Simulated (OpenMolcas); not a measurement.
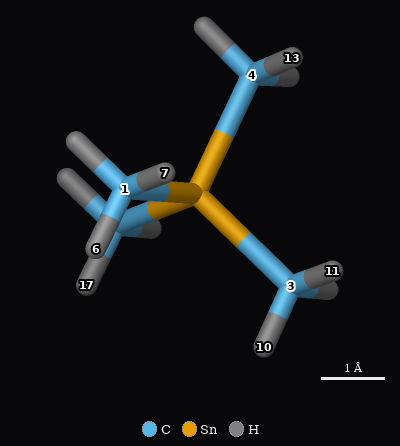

Fig. 1: The structure as given in the input (stick view, seen at a tilt; atoms are numbered from 1 in the order of the input). Sticks mark near contacts. Bond lengths as drawn: C–H 1.09 Å and C–Sn 2.15 Å.

## Single-point calculation, with input and output: C4H12Sn (part 1 of 3)

The run: single-point calculation of C4H12Sn. Method and program: HF/ANO-RCC-MB, RHF, DKH2 (OpenMolcas 26.06).

The geometry comes from this level: PBE0-D4/def2-TZVP.

**What the program printed**
```
--- Start Module: gateway ---

                                              &GATEWAY

                       available to each process: 1.9 GB of memory, 1 thread

++    Symmetry information:
      ---------------------

                    Character Table for C1

                             E
                    a        1  x, y, xy, Rz, z, xz, Ry, yz, Rx, I
--

++    Basis set information:
      ----------------------

      Basis set label: C.ANO-RCC...2S1P.

      Electronic valence basis set:
      ------------------
      Associated Effective Charge   6.000000 au
      Associated Actual Charge      6.000000 au
      Nuclear Model: Point charge

      Shell  nPrim  nBasis  Cartesian Spherical Contaminant
         s      14       2        X
         p       9       1        X

      Basis set label: SN.ANO-RCC...5S4P2D.

      Electronic valence basis set:
      ------------------
      Associated Effective Charge  50.000000 au
      Associated Actual Charge     50.000000 au
      Nuclear Model: Point charge

      Shell  nPrim  nBasis  Cartesian Spherical Contaminant
         s      22       5        X
         p      19       4        X
         d      13       2                 X

      Basis set label: C.ANO-RCC...2S1P.

      Electronic valence basis set:
      ------------------
      Associated Effective Charge   6.000000 au
      Associated Actual Charge      6.000000 au
      Nuclear Model: Point charge

      Shell  nPrim  nBasis  Cartesian Spherical Contaminant
         s      14       2        X
         p       9       1        X

      Basis set label: H.ANO-RCC...1S.

      Electronic valence basis set:
      ------------------
      Associated Effective Charge   1.000000 au
      Associated Actual Charge      1.000000 au
      Nuclear Model: Point charge

      Shell  nPrim  nBasis  Cartesian Spherical Contaminant
         s       8       1        X
--

++    Molecular structure info:
      -------------------------

                    ************************************************
                    **** Cartesian Coordinates / bohr, angstrom ****
                    ************************************************

     Center  Label                x              y              z                     x              y              z
        1      C1              -0.851492       1.600768      -3.630750             -0.450590       0.847090      -1.921310
        2      SN2             -0.000019      -0.000057       0.000113             -0.000010      -0.000030       0.000060
        3      C3               3.938473       0.531599       0.822636              2.084150       0.281310       0.435320
        4      C4              -0.850207      -3.968274      -0.037738             -0.449910      -2.099920      -0.019970
        5      C5              -2.236755       1.835926       2.845663             -1.183640       0.971530       1.505860
        6      H6              -0.436905       3.620526      -3.640217             -0.231200       1.915900      -1.926320
        7      H7               0.277261       0.692471      -5.097839              0.146720       0.366440      -2.697660
        8      H8              -2.846381       1.338399      -4.081185             -1.506240       0.708250      -2.159670
        9      H9               4.400605      -0.267869       2.666177              2.328700      -0.141750       1.410880
       10      H10              4.402344       2.540510       0.843819              2.329620       1.344380       0.446530
       11      H11              5.102242      -0.395387      -0.604864              2.699990      -0.209230      -0.320080
       12      H12             -0.404382      -4.815608       1.788361             -0.213990      -2.548310       0.946360
       13      H13              0.254017      -4.925571      -1.492279              0.134420      -2.606500      -0.789680
       14      H14             -2.852069      -4.269231      -0.429402             -1.509250      -2.259180      -0.227230
       15      H15             -4.245308       1.572876       2.461085             -2.246520       0.832330       1.302350
       16      H16             -1.816575       1.050952       4.705399             -0.961290       0.556140       2.489990
       17      H17             -1.834886       3.857970       2.881039             -0.970980       2.041550       1.524580

                    *************************************************
                    **** InterNuclear Distances / bohr, angstrom ****
                    *************************************************

     Atom centers         bohr        angstrom
    6 H6        1 C1      2.061871        1.091095
    8 H8        1 C1
    9 H9        3 C3
   10 H10       3 C3
   12 H12       4 C4
   15 H15       5 C5
   16 H16       5 C5
    7 H7        1 C1      2.061896        1.091108
   11 H11       3 C3
   13 H13       4 C4
   14 H14       4 C4
   17 H17       5 C5
    8 H8        7 H7      3.347827        1.771594
   10 H10       9 H9
   11 H11      10 H10
   17 H17      16 H16
    8 H8        6 H6      3.347849        1.771605
   13 H13      12 H12
   14 H14      12 H12
   16 H16      15 H15
   17 H17      15 H15
    7 H7        6 H6      3.347865        1.771614
   11 H11       9 H9
   14 H14      13 H13
    2 SN2       1 C1      4.058425        2.147626
    3 C3        2 SN2     4.058438        2.147633
    4 C4        2 SN2
    5 C5        2 SN2
   16 H16       2 SN2     5.152107        2.726378
   14 H14       2 SN2     5.152138        2.726394
    9 H9        2 SN2     5.152195        2.726424
    7 H7        2 SN2     5.152242        2.726449
   10 H10       2 SN2     5.152389        2.726527
    8 H8        2 SN2     5.152692        2.726687
   12 H12       2 SN2     5.152751        2.726718
   17 H17       2 SN2
    6 H6        2 SN2     5.152814        2.726752
   13 H13       2 SN2     5.152908        2.726802
   15 H15       2 SN2     5.152958        2.726828
   11 H11       2 SN2     5.153188        2.726950
--

            Nuclear Potential Energy            519.16194758 au

--- Stop Module: gateway /rc=_RC_ALL_IS_WELL_ ---

--- Start Module: seward ---

                                              &SEWARD

                       available to each process: 1.9 GB of memory, 1 thread

               SEWARD will generate:
                  Multipole Moment integrals up to order  2
                  Kinetic Energy integrals
                  Nuclear Attraction integrals (point charge)
                  One-Electron Hamiltonian integrals
                  Velocity integrals
                  Relativistic Douglas-Kroll-Hess integrals:
                    - Parametrization         : EXP
                    - DKH order of Hamiltonian: 2
                    - DKH order of Properties : 0
                         - multipole moment operators
                         - electric potential operators
                         - contact operators
                  Orbital angular momentum around ( -0.0000  -0.0000   0.0001 )
                  Velocity quadrupole around ( -0.0000  -0.0000   0.0001 )
                  Atomic mean-field integrals
                  Two-Electron Repulsion integrals

                   Integrals are discarded if absolute value <: 1.00E-14
                   Integral cutoff threshold is set to       <: 1.00E-16

            Nuclear Potential Energy            519.16194758 au

      Basis set specifications :
      Symmetry species         a
      Basis functions           59

--- Stop Module: seward /rc=_RC_ALL_IS_WELL_ ---
--- Module seward spent 12 seconds ---

--- Start Module: scf ---

                                                &SCF

                       available to each process: 1.9 GB of memory, 1 thread

++    Input section:
      --------------

      Header of the integral files:

      Cartesian coordinates in angstrom:
      -----------------------------------------------------
      No.  Label        X            Y            Z
      -----------------------------------------------------
       1   C1        -0.45059000   0.84709000  -1.92131000
       2   SN2       -0.00001000  -0.00003000   0.00006000
       3   C3         2.08415000   0.28131000   0.43532000
       4   C4        -0.44991000  -2.09992000  -0.01997000
       5   C5        -1.18364000   0.97153000   1.50586000
       6   H6        -0.23120000   1.91590000  -1.92632000
       7   H7         0.14672000   0.36644000  -2.69766000
       8   H8        -1.50624000   0.70825000  -2.15967000
       9   H9         2.32870000  -0.14175000   1.41088000
      10   H10        2.32962000   1.34438000   0.44653000
      11   H11        2.69999000  -0.20923000  -0.32008000
      12   H12       -0.21399000  -2.54831000   0.94636000
      13   H13        0.13442000  -2.60650000  -0.78968000
      14   H14       -1.50925000  -2.25918000  -0.22723000
      15   H15       -2.24652000   0.83233000   1.30235000
      16   H16       -0.96129000   0.55614000   2.48999000
      17   H17       -0.97098000   2.04155000   1.52458000
      -----------------------------------------------------
      Nuclear repulsion energy =  519.16194758
--

++    Orbital specifications:
      -----------------------

      Symmetry species               1
                                     a
      Frozen orbitals                0
      Occupied orbitals             43
      Secondary orbitals            16
      Deleted orbitals               0
      Total number of orbitals      59
      Number of basis functions     59
--

      Molecular charge                           0.000

++    Optimization specifications:
      ----------------------------

      SCF Algorithm: Conventional
      Minimized density differences are used
      Number of density matrices in core                 5
      Maximum number of NDDO SCF iterations            400
      Maximum number of HF SCF iterations              400
      Threshold for SCF energy change             1.00E-09
      Threshold for density matrix                1.00E-04
      Threshold for Fock matrix                   1.50E-04
      Threshold for linear dependence             1.00E-09
      Threshold at which DIIS is turned on        1.50E-01
      Maximum depth in the DIIS procedure                5
      Maximum depth in the BFGS Hessian update          30
      Threshold at which QNR/C2DIIS is turned on  7.50E-02
      Threshold for Norm(delta) (QNR/C2DIIS)      1.00E-03
      All orbitals punched on: SCFORB
--

      Input vectors read from INPORB
      Orbital file label: *Guess orbitals

++ Convergence information
                                   SCF        iterations: Energy and convergence statistics

Iter     Tot. SCF        One-elec.       Two-elec.     Energy      Max Dij or  Max Fij      DNorm      TNorm      AccCon     Time
         Energy          Energy          Energy        Change      Delta Norm                                                in Sec.

 The total and one-electron energies are shifted by a value of      6000. a.u.

   1  -330.543762136 -3723.641678820  2873.935969101   0.00E+00    2.04E-01*   9.74E-02*    1.24E+01   5.81E+02   None         0.
   2  -330.724967163 -3729.488257408  2879.601342661  -1.81E-01*   7.09E-02*   2.50E-02*    1.42E+00   5.81E+02   EDIIS        0.
   3  -330.740730917 -3730.909244838  2881.006566337  -1.58E-02*   5.14E-03*   1.06E-02*    1.34E-01   5.81E+02   c2DIIS       0.
   4  -330.742346350 -3731.510284719  2881.605990785  -1.62E-03*   1.53E-03*   4.35E-04*    3.21E-02   5.81E+02   QNRc2DIIS    0.
   5  -330.742350589 -3731.490452147  2881.586153974  -4.24E-06*   3.49E-04    1.11E-04     5.81E-03   5.81E+02   QNRc2DIIS    0.
   6  -330.742350913 -3731.493710125  2881.589411629  -3.24E-07*   1.00E-04    1.97E-05     5.73E-04   5.81E+02   QNRc2DIIS    0.
   7  -330.742350927 -3731.495657394  2881.591358884  -1.38E-08*   9.10E-06    2.36E-06     1.03E-04   5.81E+02   QNRc2DIIS    0.
   8  -330.742350927 -3731.495889957  2881.591591447  -1.18E-10    7.77E-07    2.37E-07     5.95E-05   5.81E+02   QNRc2DIIS    0.

       Convergence after   8 Iterations
--

 *****************************************************************************************************************************
 *                                             SCF/KS-DFT Program, Final results                                             *
 *                                                       Final Results                                                       *
 *****************************************************************************************************************************

::    Total SCF energy                              -6330.7423509269
      One-electron energy                           -9731.4958899569
      Two-electron energy                            2881.5915914467
      Nuclear repulsion energy                        519.1619475833
      Kinetic energy (interpolated)                  7280.2779452959
      Virial theorem                                    0.8695742661
      Total spin, S(S+1)                                0.0000000000
      Total spin, S                                     0.0000000000
      Max non-diagonal density matrix element           0.0000004548
      Max non-diagonal Fock matrix element              0.0000000806

      All orbitals with orbital energies smaller than  E(LUMO)+0.5 are printed

++    Molecular orbitals:
      -------------------

      Title: SCF orbitals

      Molecular orbitals for symmetry species 1: a

          Some orbital energies have been scaled by powers of 10, the power is written right after the orbital index

          Orbital            1 (1)     2         3         4         5         6         7         8         9        10
          Energy         -107.7917 -166.2398 -149.1264 -149.1264 -149.1264  -33.6124  -27.8602  -27.8602  -27.8602  -18.9691
          Occ. No.          2.0000    2.0000    2.0000    2.0000    2.0000    2.0000    2.0000    2.0000    2.0000    2.0000

          Orbital           11        12        13        14        15        16        17        18        19        20
          Energy          -18.9690  -18.9690  -18.9690  -18.9689  -11.2603  -11.2603  -11.2603  -11.2603   -5.9535   -4.1264
          Occ. No.          2.0000    2.0000    2.0000    2.0000    2.0000    2.0000    2.0000    2.0000    2.0000    2.0000

          Orbital           21        22        23        24        25        26        27        28        29        30
          Energy           -4.1264   -4.1264   -1.3878   -1.3878   -1.3878   -1.3820   -1.3820   -0.9676   -0.9346   -0.9346
          Occ. No.          2.0000    2.0000    2.0000    2.0000    2.0000    2.0000    2.0000    2.0000    2.0000    2.0000

          Orbital           31        32        33        34        35        36        37        38        39        40
          Energy           -0.9346   -0.6333   -0.5851   -0.5851   -0.5851   -0.5760   -0.5760   -0.5677   -0.5677   -0.5677
          Occ. No.          2.0000    2.0000    2.0000    2.0000    2.0000    2.0000    2.0000    2.0000    2.0000    2.0000

          Orbital           41        42        43        44        45        46        47        48        49        50
          Energy           -0.4222   -0.4221   -0.4221    0.2258    0.2555    0.2556    0.2556    0.5613    0.5926    0.5926
          Occ. No.          2.0000    2.0000    2.0000    0.0000    0.0000    0.0000    0.0000    0.0000    0.0000    0.0000

          Orbital           51        52        53        54        55        56        57        58        59
          Energy            0.5982    0.5982    0.5982    0.6109    0.6109    0.6109    0.6339    0.6339    0.6339
          Occ. No.          0.0000    0.0000    0.0000    0.0000    0.0000    0.0000    0.0000    0.0000    0.0000

--

++    Molecular charges:
      ------------------

      Mulliken charges per centre and basis function type
      ---------------------------------------------------
```

The OpenMolcas run behind this (17 atoms in its input) took 15 s (wall time) on one thread of AMD EPYC 7R43 (Zen 3). Launch command: `pymolcas step1.input > step1.log`. The host was shared with other jobs, which can slow a run.
